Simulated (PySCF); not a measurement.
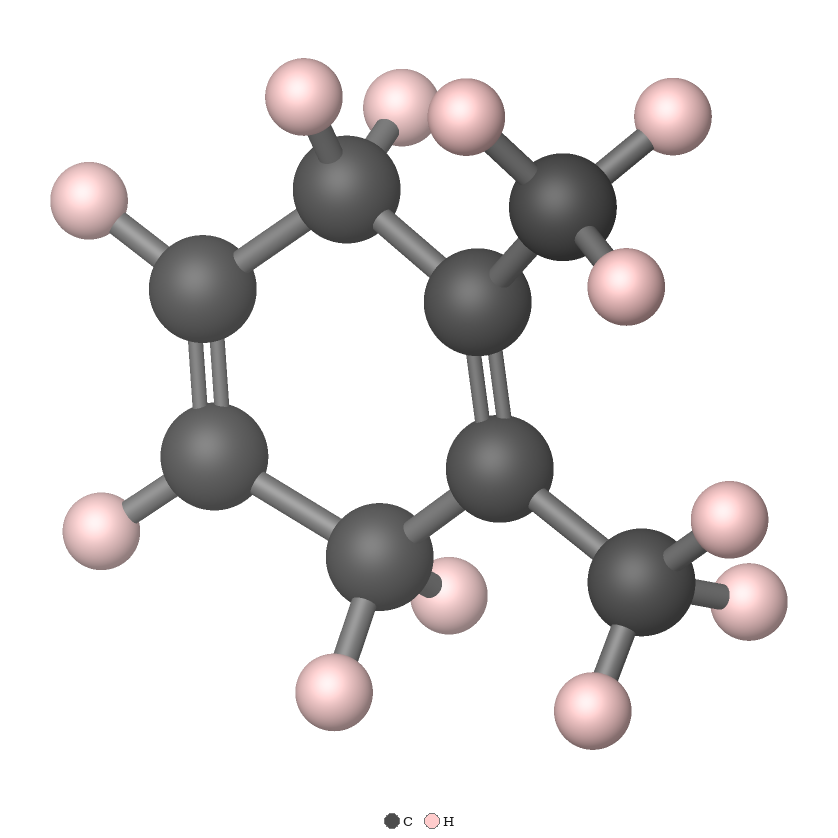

Geometry: a frame of a GFN2-xTB molecular-dynamics simulation, not a minimum. Properties computed with PBE0/pcSseg-1, gas phase (PySCF 2.14.0).

Estimate the dipole moment.

Answer. 0.48 D.

Estimate the HOMO–LUMO gap.

Answer. 6.78 eV.

Estimate the HOMO energy (Kohn–Sham orbital).

Answer. −6.28 eV.

Timing: the PBE0/pcSseg-1 NMR shielding run behind this (20 atoms in its input) took 94 s of wall time on one thread (processor not recorded).
